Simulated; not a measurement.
# Band structure of 1T-SnSe₂ 3 layers in an electric field

1T-SnSe₂ 3 layers, a = 3.835 Å in the plane. Computed with PBE (a plane-wave cutoff of 420 eV and 12 × 12 × 1 k-points). The field stands at right angles to the layer. Each panel has its zero at its own valence-band top.

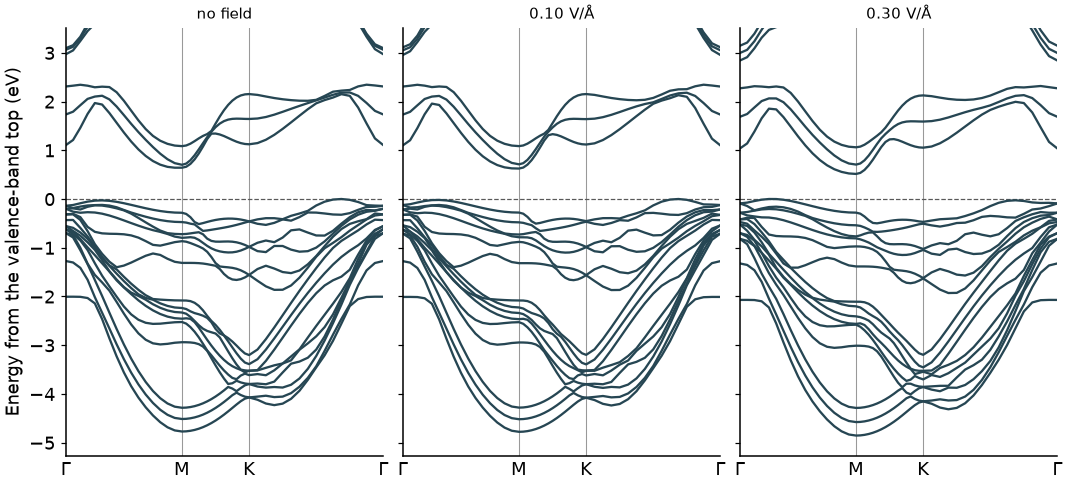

| field | gap on the path (eV) | smallest vertical gap (eV) | valence top | conduction bottom |
| --- | --- | --- | --- | --- |
| no field | 0.64 | 0.92 | between Γ and K (about 31 % of the way from Γ) | M |
| 0.10 V/Å | 0.62 | 0.90 | between Γ and K (about 31 % of the way from Γ) | M |
| 0.30 V/Å | 0.51 | 0.79 | between Γ and M (about 25 % of the way from Γ) | M |

The gap on this path is largest with no field, 0.64 eV, and smallest with 0.30 V/Å, 0.51 eV. Spin–orbit coupling is left out.

What the underlying runs cost (PBE-D3(BJ), SnSe2, 9 atoms, k-mesh 12×12×1, cutoff 420 eV), all on 4 threads of Intel Xeon at 2.50GHz (Skylake/Cascade Lake), shared host:

| run | runs | wall time |
| --- | --- | --- |
| SCF, bands and DOS | 1 | 73 s |
| SCF and bands | 2 | 73 to 84 s each |
